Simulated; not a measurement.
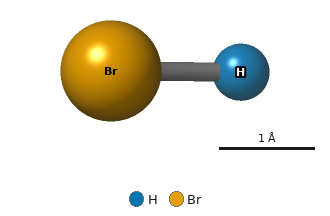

Figure 1. The structure as given in the input (ball-and-stick view, seen at a tilt). Bond lengths as drawn: Br–H 1.51 Å.

**Geometry relaxation, with input and output: HBr**

The run: geometry relaxation of HBr. Method and program: RKS PBE0-D4/def2-SVPD.

Input:
```yaml
crystal:
  periodic: [false, false, false]
  atoms:
    - { symbol: H, position_ang: [0.0, 0.0, 0.0] }
    - { symbol: Br, position_ang: [1.51, 0.0, 0.0] }
basis:
  gaussian: { orbitals: def2-SVPD }
hamiltonian:
  xc: pbe0
  dispersion: d4
output:
  forces: true
relax:
  f_tol: 0.003
  max_steps: 120
```

Hardware: 1 thread of Arm Neoverse V2, 24 GiB of memory available, shared host.

Run as:
```bash
dft run input.yaml --threads 1 --pin off --max-ram 2560MiB --backend cpu --events-out ev --progress --plain --runs-dir out
```

What the program printed:
```
The last accepted step is kept in [file] (removed where the run ends without a failure and the disk answers)
Engine: dft, aarch64-unknown-linux-gnu
Functional definition: PBE0
  parameter a = 0.25
  parameter kappa = 0.804
  parameter beta = 0.06672455060314922
  exchange = (1 - a)*pbe_x(kappa = kappa, mu = beta*pi^2/3) + a*exact_x
  correlation = pbe_c(beta = beta)
498 factors; integrals over basis functions are off by at most 5.8e-4 eV
mean field evaluation 1: about -70045.9588 eV, gradient 6.5e0 eV
mean field evaluation 2: about -70046.0030 eV, gradient 5.3e0 eV
mean field evaluation 4: about -70046.0937 eV, gradient 3.5e-2 eV
mean field evaluation 8: about -70046.0945 eV, gradient 6.8e-3 eV
mean field -70046.09452384 eV, -2574.1464948028 hartree, gradient 2.0e-5 eV, S^2 0.000000; 0 other end points of the search recorded, 0 dependent functions left out
the calculation of the forces begins
reference -70046.09455717 eV, -2574.1464960277 hartree; 18, 18 occupied and 31, 31 virtual orbitals, 498 factors
relax step   1: F+E_penalty+E_count = -70046.10007212 eV  Δ(F+E_penalty+E_count) = +0.000e0 eV  max|allowed force component| = 1.838e0 eV/Å  Δτ_max = 0.0000 Å  (22 SCF iters, accepted)
these checks for a lower state are left out or cut short: starts, cluster_reference, orbital_swaps, neighbouring_geometries, increment
498 factors; integrals over basis functions are off by at most 5.6e-4 eV
mean field evaluation 16: about -70046.1796 eV, gradient 5.2e-2 eV
mean field -70046.17961019 eV, -2574.1496216685 hartree, gradient 3.5e-5 eV, S^2 0.000000; 0 other end points of the search recorded, 0 dependent functions left out
the calculation of the forces begins
reference -70046.17964373 eV, -2574.1496229012 hartree; 18, 18 occupied and 31, 31 virtual orbitals, 498 factors
relax step   2: F+E_penalty+E_count = -70046.18513150 eV  Δ(F+E_penalty+E_count) = -8.506e-2 eV  max|allowed force component| = 7.469e-2 eV/Å  Δτ_max = 0.0417 Å  (23 SCF iters, accepted)
these checks for a lower state are left out or cut short: starts, cluster_reference, orbital_swaps, neighbouring_geometries, increment
498 factors; integrals over basis functions are off by at most 5.6e-4 eV
mean field -70046.17971785 eV, -2574.1496256250 hartree, gradient 6.2e-5 eV, S^2 0.000000; 0 other end points of the search recorded, 0 dependent functions left out
the calculation of the forces begins
reference -70046.17975140 eV, -2574.1496268580 hartree; 18, 18 occupied and 31, 31 virtual orbitals, 498 factors
relax step   3: F+E_penalty+E_count = -70046.18523816 eV  Δ(F+E_penalty+E_count) = -1.067e-4 eV  max|allowed force component| = 4.116e-3 eV/Å  Δτ_max = 0.0015 Å  (18 SCF iters, accepted)
these checks for a lower state are left out or cut short: starts, cluster_reference, orbital_swaps, neighbouring_geometries, increment
498 factors; integrals over basis functions are off by at most 5.6e-4 eV
mean field -70046.17971700 eV, -2574.1496255940 hartree, gradient 8.3e-6 eV, S^2 0.000000; 0 other end points of the search recorded, 0 dependent functions left out
the calculation of the forces begins
reference -70046.17975056 eV, -2574.1496268270 hartree; 18, 18 occupied and 31, 31 virtual orbitals, 498 factors
relax step   4: F+E_penalty+E_count = -70046.18523746 eV  Δ(F+E_penalty+E_count) = +6.981e-7 eV  max|allowed force component| = 7.317e-3 eV/Å  Δτ_max = 0.0002 Å  (17 SCF iters, rejected (line search))
these checks for a lower state are left out or cut short: starts, cluster_reference, orbital_swaps, neighbouring_geometries, increment
498 factors; integrals over basis functions are off by at most 5.6e-4 eV
mean field evaluation 32: about -70046.1797 eV, gradient 2.9e-6 eV
mean field -70046.17971811 eV, -2574.1496256348 hartree, gradient 2.9e-6 eV, S^2 0.000000; 0 other end points of the search recorded, 0 dependent functions left out
the calculation of the forces begins
reference -70046.17975167 eV, -2574.1496268678 hartree; 18, 18 occupied and 31, 31 virtual orbitals, 498 factors
relax step   5: F+E_penalty+E_count = -70046.18523848 eV  Δ(F+E_penalty+E_count) = -3.194e-7 eV  max|allowed force component| = 6.418e-6 eV/Å  Δτ_max = 0.0001 Å  (16 SCF iters, accepted)
```

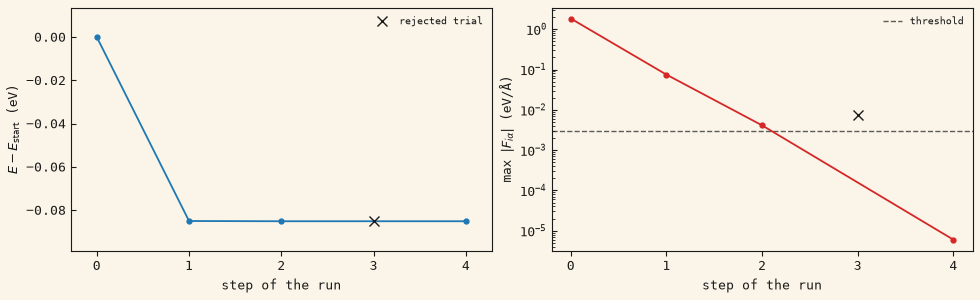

Figure 2. Progress of the relaxation, step by step (the first geometry is step 0 here and step 1 in the log).

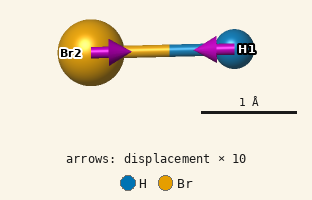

Figure 3. The starting structure with the displacements as pink arrows, magnified 10 times (ball-and-stick view, seen at a tilt). The two geometries are laid on each other by the best rigid fit. The largest moves after the best rigid fit, 0.043 Å, are those of H1 and Br2. By element the largest moves are H 0.043 Å, Br 0.043 Å. Among the contacts that change: H1–Br2 1.510 → 1.424 Å. Over 4 geometry steps the energy falls by 0.085 eV. The largest force component goes from 1.8 to under 0.0001 eV/Å. The line search rejected the trial step at point 3 (counted from 0) and went back. (Atoms are counted from 1 in the order of the input.)

```
498 factors; integrals over basis functions are off by at most 5.6e-4 eV
mean field -70046.17971811 eV, -2574.1496256348 hartree, gradient 2.9e-6 eV, S^2 0.000000; 1 other end points of the search recorded, 0 dependent functions left out
the calculation of the forces begins
reference -70046.17975167 eV, -2574.1496268678 hartree; 18, 18 occupied and 31, 31 virtual orbitals, 498 factors
Total energy: -70046.18527203 eV, -2574.1498297375 hartree
Atom 0 at     0.043150     0.000000    -0.000000 Å, force     0.000006     0.000000     0.000000 eV/Å
Atom 1 at     1.466850    -0.000000     0.000000 Å, force    -0.000006    -0.000000    -0.000000 eV/Å
Dipole moment:    -0.185130     0.000000    -0.000000 e Å
```

Trajectory as extended XYZ (Å, eV, eV/Å), 5 frames, from step=1 to step=5:
```
2
Properties=species:S:1:pos:R:3:forces:R:3 step=1 energy=-70046.10007
H     0.0000    0.0000    0.0000    1.8378   0.0000   0.0000
Br    1.5100    0.0000    0.0000   -1.8378   0.0000   0.0000
2
Properties=species:S:1:pos:R:3:forces:R:3 step=2 energy=-70046.18513
H     0.0417    0.0000    0.0000    0.0747   0.0000   0.0000
Br    1.4683    0.0000    0.0000   -0.0747   0.0000   0.0000
2
Properties=species:S:1:pos:R:3:forces:R:3 step=3 energy=-70046.18524
H     0.0432    0.0000    0.0000   -0.0041   0.0000   0.0000
Br    1.4668    0.0000    0.0000    0.0041   0.0000   0.0000
2
Properties=species:S:1:pos:R:3:forces:R:3 step=4 energy=-70046.18524 accepted=F
H     0.0430    0.0000    0.0000    0.0073   0.0000   0.0000
Br    1.4670    0.0000    0.0000   -0.0073   0.0000   0.0000
2
Properties=species:S:1:pos:R:3:forces:R:3 step=5 energy=-70046.18524
H     0.0432    0.0000    0.0000    0.0000   0.0000   0.0000
Br    1.4668    0.0000    0.0000    0.0000   0.0000   0.0000
```

Results in brief:

```csv
quantity,value
outcome,converged
total energy,−70046.1853 eV
mean-field energy,−70046.1798 eV
largest force (length of the vector) at the end,under 0.001 eV/Å
wall time,3.8 s
peak memory,0.09 GiB
```
